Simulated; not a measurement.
Al2H2O2

```tsv
atom	x (Å)	y (Å)	z (Å)
Al	0.4007	0.5652	0.6163
Al	-1.1689	-0.4514	-0.9259
O	-0.0526	-1.1123	0.2785
O	-0.7157	1.2260	-0.5880
H	1.4242	1.2280	1.6216
H	-2.1920	-1.1143	-1.9317
```

Geometry: PBE-D3(BJ)/def2-SVP.

Method: isolated molecule in a Gaussian basis; Kohn-Sham density functional theory, functional PBE0.

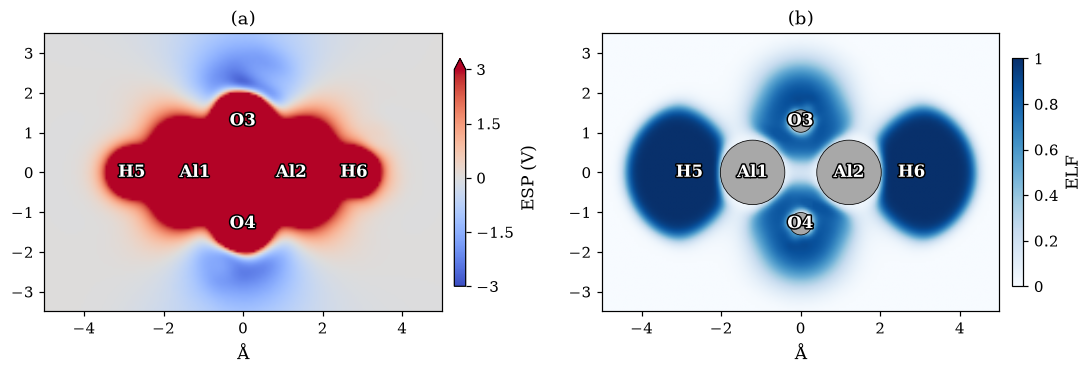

Figure 1. (a) molecular electrostatic potential; (b) ELF on the molecular plane. Grey discs cover the atomic cores in the ELF map.

Q: Read the bonding off the picture.

A: Atoms in the plane: Al, O and H. Al–O (1.77 Å): the ELF peaks at about 0.85 in the valence shell of O, 0.6 Å from its nucleus, and is about 0.50 at the midpoint. Al–Al (2.42 Å): the ELF is about 0.20 at the midpoint. Al–H (1.58 Å): the ELF climbs to about 1 towards the hydrogen. The ELF also peaks beside O4 and O3, away from the bonds: lone-pair regions. In this plane, outside the dense part of the molecule, the potential is most negative (−2.5 V) near O3 and O4.

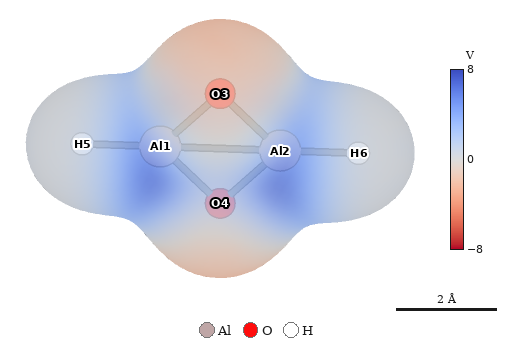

Figure 2. The molecular electrostatic potential painted on the density surface at 0.004 e/bohr³, seen at a tilt; red is negative and blue positive.

Q: Where is the surface potential most negative and most positive?

A: The most negative region (about −2.1 V) lies over O3 and O4, the most positive (about +5.9 V) over Al1 and Al2.

Q: What dipole moment does the calculation give?

A: Its dipole moment is zero.

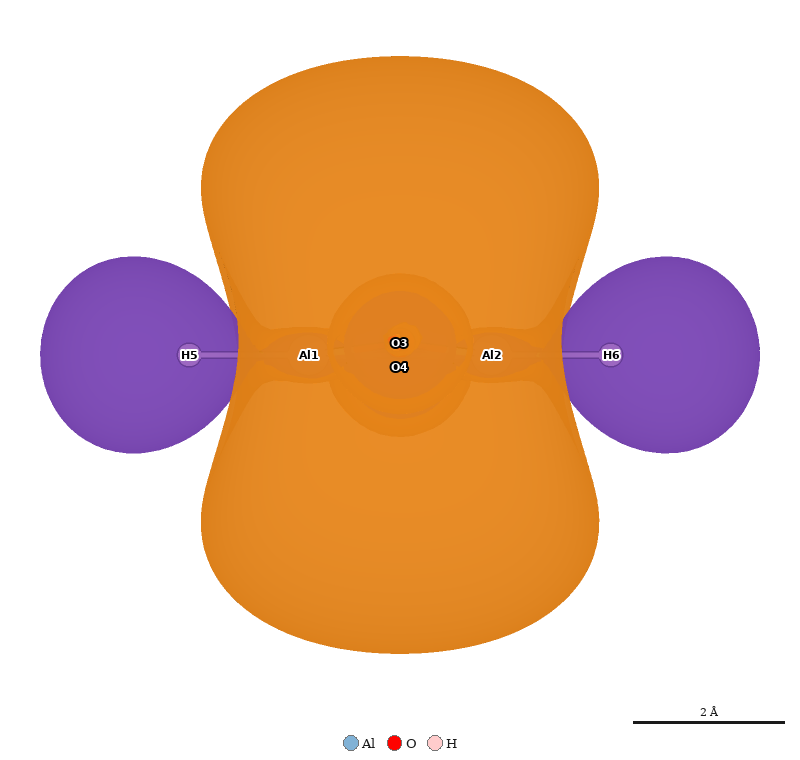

Figure 3. The LUMO at ±0.03 Å⁻³ᐟ² (orange and purple are the two phases), seen from one side.

Q: Where does this orbital lie, and at what energy?

A: By Hirshfeld shares it lies mainly on Al1 (about 35 %), Al2 (about 35 %), H6 (about 5 %), H5 (about 5 %), O4 (about 5 %) and O3 (about 5 %); it is symmetric in the molecular plane (an in-plane orbital: σ, lone-pair or in-plane π type); it is gerade (even under inversion). Its energy is −1.05 eV.

Timing: the run behind this (6 atoms in its input) took 16 s of wall time on one thread of Intel Xeon at 2.5 GHz (Skylake/Cascade Lake). Launch command: `dft run input.yaml --threads 1 --pin off --max-ram 2610MiB --events-out events.jsonl --progress --plain --runs-dir runs`. The host was shared with other jobs. The program was a development build.
